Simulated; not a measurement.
# IrRu2: further runs on a relaxed guess

Aim: for this structure of IrRu2, see whether it has a gap, which orbitals make up the states near it and how charge is shared, tighten the relaxation, compute its phonons and see how the gap depends on the functional.

Program: an electronic-structure code. Level of theory: DFT PBE, scalar-relativistic, plane waves, PAW, unless a step names another level. These are calculated values, not measurements.

2 further runs of the same task are left out: 1 that didn't finish, 1 set aside as unsound or not needed.

## Step 1: The system as given

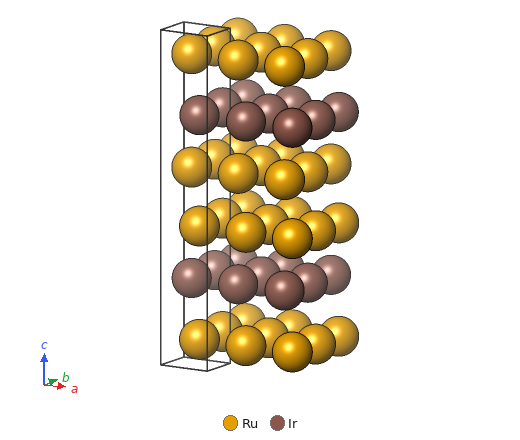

The starting structure, seen slightly off an axis (ruthenium amber, iridium brown). 3×3×1 cells are drawn.

Structure file:

```
Ru Ir
1.0
     2.73238    0.00000    0.00000
    -1.36619    2.36631    0.00000
     0.00000    0.00000   12.99675
Ru Ir
4 2
Cartesian
  0.0000 1.5775 11.9453
  0.0000 1.5775 7.5498
  1.3662 0.7888 1.0514
  1.3662 0.7888 5.4470
  0.0000 1.5775 3.2492
  1.3662 0.7888 9.7476
```

It is the end of an earlier relaxation with the same method, from a generated guess; it is a trial structure. At a tolerance of 0.05 Å it has space group P6_3/mmc (No. 194); it has 14.01 Å³/atom, an uncorrected energy of -0.04 eV/atom over the elements.

## Step 2: Bands, states and charges

The input, input.yaml:

```yaml
crystal:
  lattice:
    - [2.7323771014, 0.0, 0.0]
    - [-1.3661885507, 2.3663079826, 0.0]
    - [0.0, 0.0, 12.9967496581]
  atoms:
    - { symbol: Ru, position: [0.3333333333, 0.6666666667, 0.9191016989] }
    - { symbol: Ru, position: [0.3333333333, 0.6666666667, 0.5808983011] }
    - { symbol: Ru, position: [0.6666666667, 0.3333333333, 0.0808983011] }
    - { symbol: Ru, position: [0.6666666667, 0.3333333333, 0.4191016989] }
    - { symbol: Ir, position: [0.3333333333, 0.6666666667, 0.25] }
    - { symbol: Ir, position: [0.6666666667, 0.3333333333, 0.75] }
basis:
  ecutwfc: 420
kpoints:
  mp_grid: { grid: [18, 18, 4] }
  band_path:
    path:
      - [[0.0, 0.0, 0.0], [0.5, 0.0, 0.0], [0.33333333, 0.33333333, 0.0], [0.0, 0.0, 0.0], [0.0, 0.0, 0.5], [0.5, 0.0, 0.5], [0.33333333, 0.33333333, 0.5], [0.0, 0.0, 0.5]]
      - [[0.5, 0.0, 0.5], [0.5, 0.0, 0.0]]
      - [[0.33333333, 0.33333333, 0.5], [0.33333333, 0.33333333, 0.0]]
    npoints: 14
hamiltonian:
  xc: pbe
scf:
  occupations: { method: gaussian, width: 0.1 }
  n_extra_bands: 15
output:
  forces: true
  stress: true
  eigenvalues: true
  populations: true
  dos: { projected: true, de: 0.02, nscf_kmesh: { grid: [22, 22, 5] } }
  bader: true
```

Command:

```console
dft run input.yaml --threads 1 --pin off --max-ram 2560MiB --backend cpu --events-out ev --progress --plain --runs-dir out
```

What it wrote, shortened:

```text
Warning: RAYON_NUM_THREADS=1 ignored (pool sized by the plan → 1); use --threads N
scf.n_extra_bands = 15 over 49 filled bands (N_el = 98.0): the run solves 64 bands
[...]
Pseudopotentials: kind: paw
Pseudopotential: Ru, paw, valence charge 16, recommended cutoff 420 eV (normal), Ru.paw
Pseudopotential: Ir, paw, valence charge 17, recommended cutoff 420 eV (normal), Ir.paw
Functional definition: PBE
[...]
Crystal: 6 atoms, lattice volume = 84.032 Å³
Basis set: ecut = 420 eV, 1657 PW (Γ), exchange–correlation on 40×40×180 points (8 copies of the dense FFT grid, shifted against one another)
Bands: 64, of which v1, the nominal top of the filled ones, is band 49 counted from 1 (48 counted from 0)
Symmetry: 24 space group operations
[...]
--- Stress (GPa, compression-positive) ---
        0.011157       0.000000      -0.000000
        0.000000       0.011157       0.000000
       -0.000000       0.000000      -0.002958
  P = ⅓ Tr σ = 0.0065 GPa (0.065 kbar)
--- Band table (eV; the first three rows and the last of 111) ---
[...]
--- Löwdin populations: 6 sites ---
  site symbol       q [e]
     0     Ru     15.9480
     1     Ru     15.9480
     2     Ru     15.9480
     3     Ru     15.9480
     4     Ir     16.7170
     5     Ir     16.7170
  spilling = 0.007899 (of n_electrons = 98.000000)
--- Bader charges: 6 sites ---
  site symbol  charge [e]  shift [e]
     0     Ru      0.1041     0.0001
     1     Ru      0.1041     0.0001
     2     Ru      0.1041     0.0001
     3     Ru      0.1041     0.0001
     4     Ir     -0.2082     0.0002
     5     Ir     -0.2082     0.0002
  estimated error of the sums over rays = 2.8e-4 e
```

Wall time 2.6 min (1 thread of AMD EPYC (Zen 3), shared host); peak memory 0.82 GiB.

By site:

```tsv
atom	Löwdin electrons	Bader charge (e)	Bader volume (Å³)
Ru1	15.95	+0.10	13.5
Ru2	15.95	+0.10	13.5
Ru3	15.95	+0.10	13.5
Ru4	15.95	+0.10	13.5
Ir5	16.72	-0.21	15.1
Ir6	16.72	-0.21	15.1
```

The Löwdin counts miss 0.77 of the 98 electrons, which the atomic orbitals do not span, so they are no charges.

bands.tsv at the labelled points (eV, zero at the Fermi level; the bands nearest the Fermi level):

```tsv
point	band 44	band 45	band 46	band 47	band 48	band 49	band 50	band 51
Γ	-2.29	-2.28	-2.28	-1.92	-1.84	-1.84	-0.74	-0.74
M	-0.49	-0.01	0.93	0.95	1.06	1.16	1.29	1.32
K	-1.54	-1.44	-1.04	-0.57	0.50	0.50	0.73	0.73
Γ	-2.29	-2.28	-2.28	-1.92	-1.84	-1.84	-0.74	-0.74
A	-2.41	-2.41	-2.41	-1.44	-1.44	-1.44	-1.44	-0.39
L	-0.72	-0.09	-0.09	0.81	0.81	1.15	1.15	1.31
H	-1.83	-1.36	-1.36	0.38	0.38	0.51	0.51	0.74
A	-2.41	-2.41	-2.41	-1.44	-1.44	-1.44	-1.44	-0.39
L	-0.72	-0.09	-0.09	0.81	0.81	1.15	1.15	1.31
M	-0.49	-0.01	0.93	0.95	1.06	1.16	1.29	1.32
H	-1.83	-1.36	-1.36	0.38	0.38	0.51	0.51	0.74
K	-1.54	-1.44	-1.04	-0.57	0.50	0.50	0.73	0.73
```

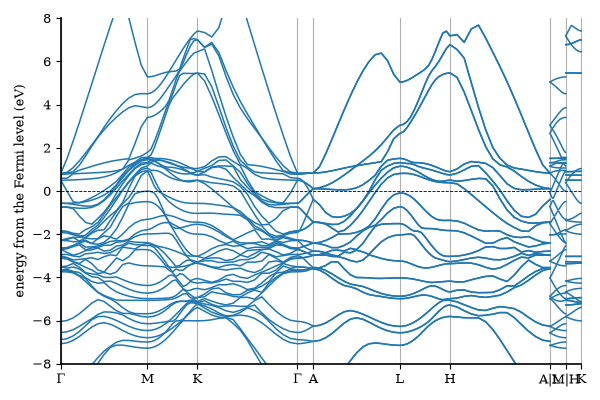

Bands along the path. Deeper bands lie below the window drawn.

Counts of states by energy window (eV from the Fermi level), total and by projection:

| from | to | total | Ru 5s | Ru 4d | Ir 5d |
| --- | --- | --- | --- | --- | --- |
| -8 | -7 | 1.07 | 0.18 | 0.18 | 0.28 |
| -7 | -6 | 4.40 | 0.59 | 1.51 | 1.82 |
| -6 | -5 | 7.26 | 0.73 | 3.52 | 2.75 |
| -5 | -4 | 8.07 | 0.36 | 5.00 | 2.44 |
| -4 | -3 | 7.58 | 0.27 | 4.46 | 2.59 |
| -3 | -2 | 9.22 | 0.28 | 6.08 | 2.51 |
| -2 | -1 | 7.01 | 0.27 | 4.60 | 1.80 |
| -1 | 0 | 4.86 | 0.12 | 3.19 | 1.33 |
| 0 | 1 | 7.34 | 0.15 | 4.94 | 2.08 |
| 1 | 2 | 6.58 | 0.26 | 4.65 | 1.44 |
| 2 | 3 | 1.64 | 0.37 | 0.59 | 0.24 |
| 3 | 4 | 1.55 | 0.41 | 0.35 | 0.18 |
| 4 | 5 | 1.34 | 0.35 | 0.19 | 0.11 |
| 5 | 6 | 1.44 | 0.34 | 0.14 | 0.07 |

A further 49 or so states lie below the table's range.

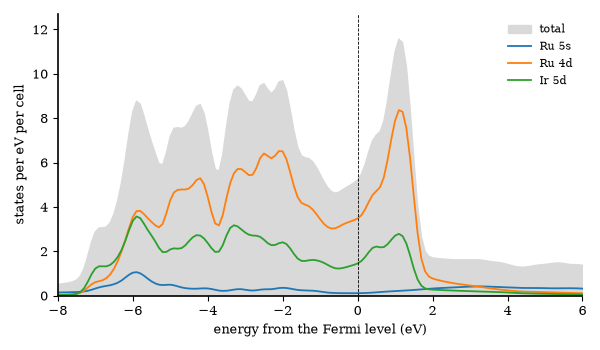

Total and projected density of states, smoothed over about 0.40 eV.

## Step 3: Variant: mp_grid.shift [0.5, 0.5, 0.5], xc pbesol, occupations.method tetrahedron, ecutwfc left out, width left out

The input, input.yaml:

```yaml
crystal:
  lattice:
    - [2.7323771014, 0.0, 0.0]
    - [-1.3661885507, 2.3663079826, 0.0]
    - [0.0, 0.0, 12.9967496581]
  atoms:
    - { symbol: Ru, position: [0.3333333333, 0.6666666667, 0.9191016989] }
    - { symbol: Ru, position: [0.3333333333, 0.6666666667, 0.5808983011] }
    - { symbol: Ru, position: [0.6666666667, 0.3333333333, 0.0808983011] }
    - { symbol: Ru, position: [0.6666666667, 0.3333333333, 0.4191016989] }
    - { symbol: Ir, position: [0.3333333333, 0.6666666667, 0.25] }
    - { symbol: Ir, position: [0.6666666667, 0.3333333333, 0.75] }
kpoints:
  mp_grid: { grid: [18, 18, 4], shift: [0.5, 0.5, 0.5] }
hamiltonian:
  xc: pbesol
scf:
  occupations: { method: tetrahedron }
output:
  forces: true
  eigenvalues: true
  stress: true
```

Command:

```console
dft run input.yaml --threads 1 --pin off --max-ram 2560MiB --backend cpu --events-out ev --progress --plain --runs-dir out
```

What it wrote, shortened:

```text
Warning: output.forces, output.stress, relax.cell or npt_langevin: where a Kohn–Sham band that disperses or a degenerate level is filled in part under the method tetrahedron, the forces or the stress that this run publishes need not agree with its energy (scf.occupations.method in the [...]
Warning: crystal.symmetry: narrowed to the stabiliser of the k-point mesh — unitary ops 24 → 8; excluded 16 operations that carry a point of the 18×18×4 mesh (shift [0.5, 0.5, 0.5]) off the mesh (the run samples exactly the mesh kpoints.mp_grid names, as under crystal.symmetry.detect: [...]
Warning: RAYON_NUM_THREADS=1 ignored (pool sized by the plan → 1); use --threads N
[...]
Pseudopotentials: kind: paw
[...]
Free energy (F): -46864.222539 eV
[...]
E sigma→0 (E₀):  -46864.222539 eV
Entropy (-TS):   0.000003 eV (0.001 meV/atom)
Fermi energy:    23.736048 eV
[...]
--- Forces (eV/Å), atoms counted from 1 ---
  atom   1  Ru     0.00369330    -0.00213232     0.03458280
  atom   2  Ru     0.00369330    -0.00213232    -0.03458280
  atom   3  Ru    -0.00369330     0.00213232    -0.03458280
  atom   4  Ru    -0.00369330     0.00213232     0.03458280
  atom   5  Ir     0.00199511    -0.00115187     0.00000000
  atom   6  Ir    -0.00199511     0.00115187    -0.00000000
[...]
--- Stress (GPa, compression-positive) ---
      -10.606876      -0.024997      -0.000000
       -0.024997     -10.635741       0.000000
       -0.000000       0.000000     -11.194403
  P = ⅓ Tr σ = -10.8123 GPa (-108.123 kbar)
--- Band table (eV; the first three rows and the last of 180) ---
[...]
```

Run time: 54 s. Hardware: 1 thread of AMD EPYC (Zen 3), shared host; peak memory 0.81 GiB.

```tsv
run	ending	energy change	pressure (GPa)	gap (eV)	force (eV/Å)	cycles	time
step 2	converged	-	0.0	0.00	0.00	7	2.6 min
variant	converged	not comparable	-10.8	0.00	0.03	8	54 s
```

A change of functional puts the total energy on another scale; the pressure goes from 0.0 to -10.8 GPa and the largest force goes from 0.00 to 0.03 eV/Å. The k-point mesh and smearing changed too.

(Continued in part 2 of 4.)
